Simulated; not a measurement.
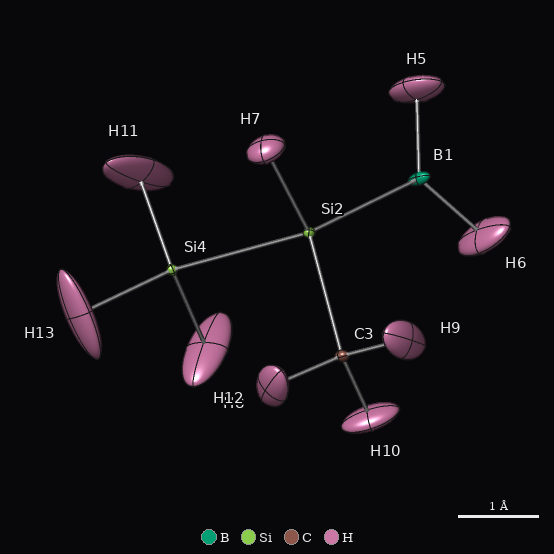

Displacement ellipsoids at the 50 % level, from the internal vibrations of the free molecule (harmonic, no overall translation or rotation; no half-axis is drawn under 0.075 Å). Vibrations computed with RKS PBE0-D4/def2-TZVP. Temperature: 100 K.

Question: Which atom moves most?

Answer: H12, with U_eq = 0.0697 Å².

Question: Does H12 move more along its bond or across it?

Answer: Across it: the root-mean-square amplitude is 0.087 Å along the bond and up to 0.409 Å across, since bending and torsion are softer than stretching.

Give the displacement parameters, one line for each set of equivalent atoms.

```json
{"atom": "B1", "U_eq (Å²)": "0.0056", "rms amplitudes (Å)": "0.042, 0.057, 0.109"}
{"atom": "Si2", "U_eq (Å²)": "0.0016", "rms amplitudes (Å)": "0.033, 0.037, 0.047"}
{"atom": "C3", "U_eq (Å²)": "0.0032", "rms amplitudes (Å)": "0.038, 0.053, 0.073"}
{"atom": "Si4", "U_eq (Å²)": "0.0013", "rms amplitudes (Å)": "0.018, 0.037, 0.046"}
{"atom": "H5", "U_eq (Å²)": "0.0363", "rms amplitudes (Å)": "0.094, 0.168, 0.268"}
{"atom": "H6", "U_eq (Å²)": "0.0425", "rms amplitudes (Å)": "0.090, 0.178, 0.297"}
{"atom": "H7", "U_eq (Å²)": "0.0204", "rms amplitudes (Å)": "0.095, 0.153, 0.169"}
{"atom": "H8", "U_eq (Å²)": "0.0305", "rms amplitudes (Å)": "0.087, 0.158, 0.243"}
{"atom": "H9", "U_eq (Å²)": "0.0305", "rms amplitudes (Å)": "0.097, 0.156, 0.240"}
{"atom": "H10", "U_eq (Å²)": "0.0322", "rms amplitudes (Å)": "0.081, 0.162, 0.252"}
{"atom": "H11", "U_eq (Å²)": "0.0671", "rms amplitudes (Å)": "0.092, 0.184, 0.399"}
{"atom": "H12", "U_eq (Å²)": "0.0697", "rms amplitudes (Å)": "0.087, 0.186, 0.409"}
{"atom": "H13", "U_eq (Å²)": "0.0670", "rms amplitudes (Å)": "0.096, 0.184, 0.397"}
```

Run time: a run of the PBE0-D4/def2-TZVP vibrational analysis behind this (13 atoms in its input) took 2.6 min (wall time) on 4 threads of Arm Neoverse V1. Launch command: `dft run in.yaml --threads 4 --pin off --events-out ev --progress --plain --max-ram 10444MiB`. The host was shared, so the time is rough. The program was a development build.
